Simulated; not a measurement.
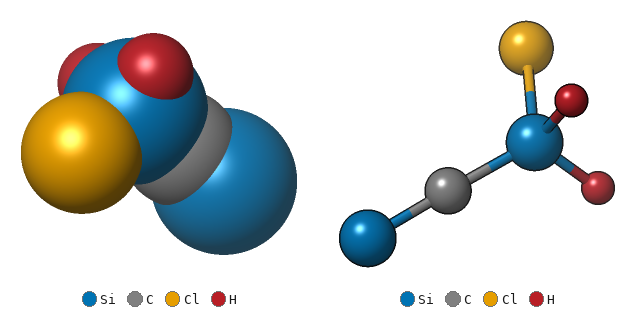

Source: calculation with the program.

Two views of one molecule.

The species has charge −1 and is a spin singlet.

Question: Count the atoms of each element.

Answer: CH2ClSi2(-), 6 atoms: 1 carbon, 2 hydrogen, 1 chlorine and 2 silicon.

Question: Count the bonded pairs by element.

Answer: 2 C–Si, 2 Si–H, 1 Cl–Si. Sticks follow a distance rule.

Question: Which point group does it belong to?

Answer: Cs.

Question: How many atoms are distinct by symmetry?

Answer: 5: 1 Si, 1 C, 1 Si, 1 Cl, 2 H.

Cost: a run of the calculation behind this (6 atoms in its input) took 19 s (wall time) on 2 threads of Arm Neoverse V2. The host was shared, and the program was a development build.
